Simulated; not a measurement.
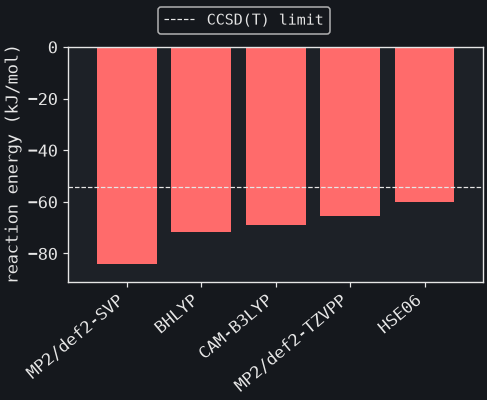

Electronic reaction energy of C₂H₆FGaO (C[CH2][Ga]([OH])[F]) + H₂O (O) → GaH₂O₂F ([OH][Ga]([OH])[F]) + C₂H₆ (CC) (SMILES in brackets) at several levels (functionals in def2-TZVPP unless a basis is named), isolated molecules at PBE0-D4 triple-zeta geometries, minima by their frequencies, no zero-point or thermal terms. The line is frozen-core CCSD(T) at the basis limit (MP2 extrapolated from triple and quadruple zeta, plus CCSD(T) less MP2 in a smaller set). The distance of MP2/def2-SVP and MP2/def2-TZVPP to the limit includes basis error. The limit lies 10.7 kJ/mol from CCSD(T)/def2-TZVPP, so the line itself is uncertain by a part of that.

Which level comes closest to the line (CCSD(T) limit), and which misses most?

Closest HSE06 (−60.2 kJ/mol), against −54.3 kJ/mol; farthest MP2/def2-SVP (−84.2 kJ/mol).

Give the values.

```
         level  kJ/mol  less CCSD(T) limit
  MP2/def2-SVP   −84.2               −29.9
         BHLYP   −71.8               −17.5
     CAM-B3LYP   −69.1               −14.8
MP2/def2-TZVPP   −65.7               −11.3
         HSE06   −60.2                −5.9
 CCSD(T) limit   −54.3                 0.0
```

Known limits of this run: no scalar relativity up to krypton; outer-core shells are correlated without core-valence functions, which makes the correlated values less sure; one conformer of each flexible molecule.
